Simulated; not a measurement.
# Cl on Cu(110): the work function

The potential energy of an electron, averaged over planes parallel to the surface, for a clean slab of Cu(110) and one with Cl on its upper face (PBE). Zero is each slab's Fermi level.

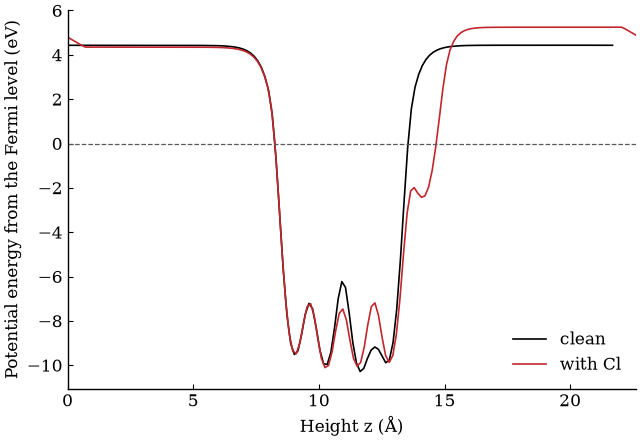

There is one Cl atom to 18.4 Å² of surface. Cl raises the work function of the covered face from 4.43 to 5.25 eV; the bare lower face of the same slab stays at 4.35 eV. A rise means that the layer carries a dipole with its negative end outwards, of 0.08 e Å for each adsorbate. The slopes at the cell's edges are the counter-step of the dipole correction.

Unless a measurement is named, the values are calculated.

What the underlying runs cost (PBE, cutoff 420 eV), all on 4 threads of Arm Neoverse V1, shared host:

| run | formula | atoms | k-mesh | wall time |
| --- | --- | --- | --- | --- |
| relaxation of atoms | Cu | 4 | 12×12×1 | 37 s |
| relaxation of atoms and DOS | Cu8Cl | 18 | 6×6×1 | 12 min |
